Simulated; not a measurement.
CHOP (SMILES OC#P)

Input file:

```
crystal:
  periodic: [false, false, false]
  atoms:
    - {symbol: C, position_ang: [0.643683, 0.518903, -0.083182]}
    - {symbol: O, position_ang: [0.474432, 1.094957, 1.061352]}
    - {symbol: P, position_ang: [0.902660, -0.128612, -1.472163]}
    - {symbol: H, position_ang: [-0.264558, 0.695624, 1.544210]}
basis:
  gaussian: {orbitals: def2-TZVPD}
hamiltonian: {xc: pbe0}
output: {forces: true, orbitals: {seedname: orbitals}}
```

Launched as:

```sh
dft run input.yaml --threads 1 --pin off --max-ram 2610MiB --events-out events.jsonl --progress --plain --runs-dir runs
```

Geometry: PBE0-D3(BJ)/def2-SVP.

Theory: isolated molecule in a Gaussian basis; Kohn-Sham density functional theory, functional PBE0.

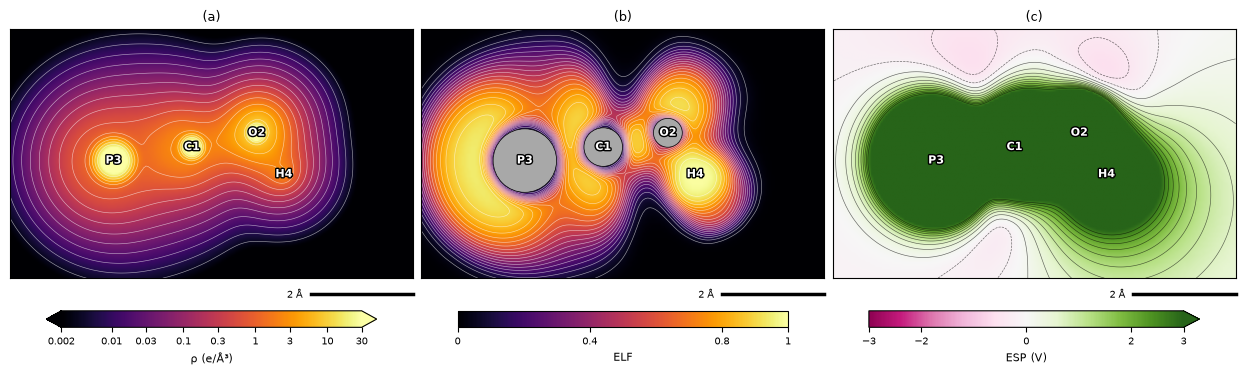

Figure 1. (a) electron density; (b) electron localisation function; (c) electrostatic potential on the molecular plane. Grey discs cover the atomic cores in the ELF map.

**What do the fields say about this system?**

The plane passes through C, O, P and H nuclei.
C–O (1.29 Å): ρ at the midpoint is about 2.7 e/Å³; the ELF peaks at about 0.90 between the atoms: a short, strongly polar bond.
C–P (1.55 Å): ρ at the midpoint is about 1.5 e/Å³; the ELF peaks at about 0.85 between the atoms; a covalent bond.
O–H (0.97 Å): ρ is about 3.8 e/Å³ halfway; the ELF climbs to about 1 towards the hydrogen, as it does in any bond to H (an ordinary covalent bond to hydrogen).
The ELF also peaks beside P3 and O2, away from the bonds: lone-pair regions.
In this plane, outside the dense part of the molecule, the potential is most negative (−0.6 V) near O2.

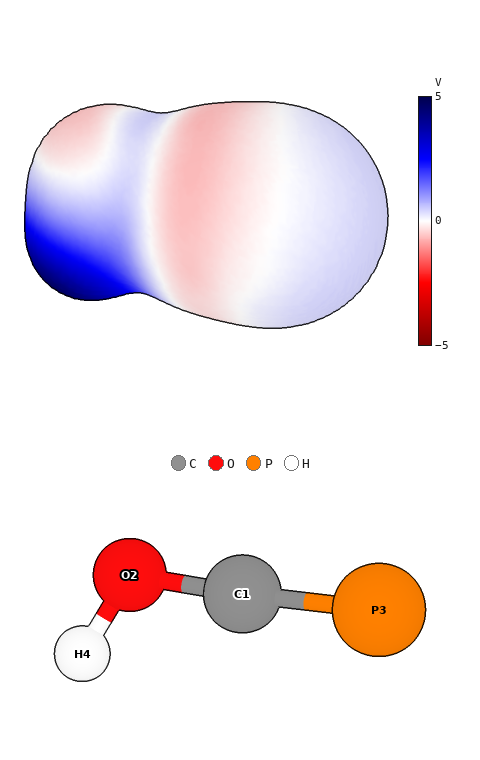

Figure 2. The molecular electrostatic potential painted on the density surface at 0.004 e/bohr³, seen at a tilt; red is negative and blue positive. The bare structure is drawn below in the same view.

**Describe the electrostatic potential map.**

The most negative region (about −0.7 V) lies over C1 and P3, the most positive (about +4.7 V) over H4.

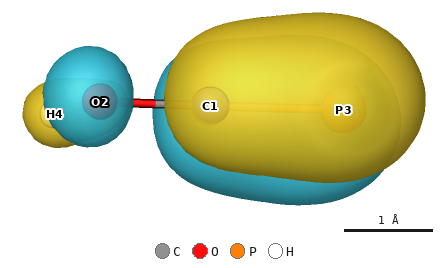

Figure 3. The HOMO−1 at ±0.15 Å⁻³ᐟ² (yellow and cyan are the two phases), seen from one side.

**Describe this orbital and give its energy.**

It lies mainly on P3 (about 50 %), C1 (about 35 %) and O2 (about 10 %); it is symmetric in the molecular plane (an in-plane orbital: σ, lone-pair or in-plane π type). Its energy is −7.55 eV.

The run behind this (4 atoms in its input) needed 6 s (wall time) on one thread of Intel Xeon at 2.5 GHz (Skylake/Cascade Lake). The host was shared with other jobs. The program was a development build.
